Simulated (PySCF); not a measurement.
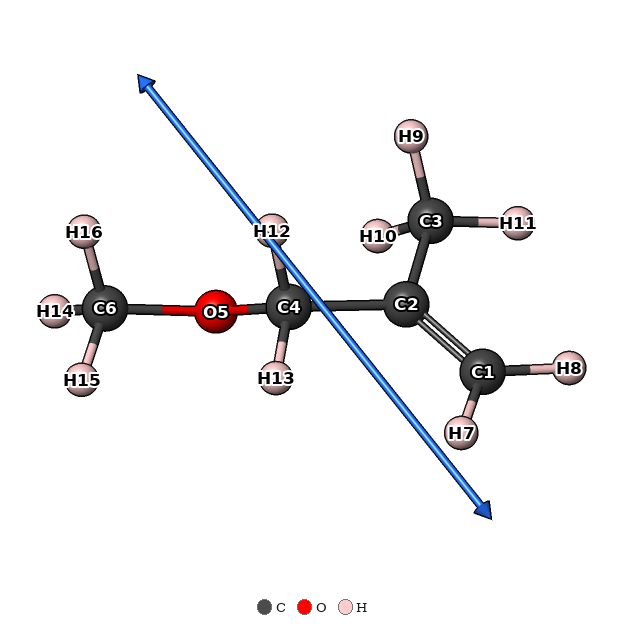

The double arrow shows the direction of the transition dipole to excited singlet state 4 (its length means nothing). The computed structure is the end point of a PBE0-D3(BJ)/def2-SVP optimisation. No frequency run is at hand to confirm it as a minimum. Method: TDDFT PBE0/def2-SVPD, vertical, gas phase, core orbitals frozen in the response (PySCF 2.14.0).

Question: Give its energy, strength and character.

Answer: 7.26 eV (171 nm), oscillator strength 0.26, of mixed character, with the largest part HOMO−1 → LUMO+1 (weight 0.31); transition dipole 3.06 D.

Run time: the TDDFT PBE0/def2-SVPD run behind this (16 atoms in its input) took 2.2 min of wall time on one thread (processor not recorded).
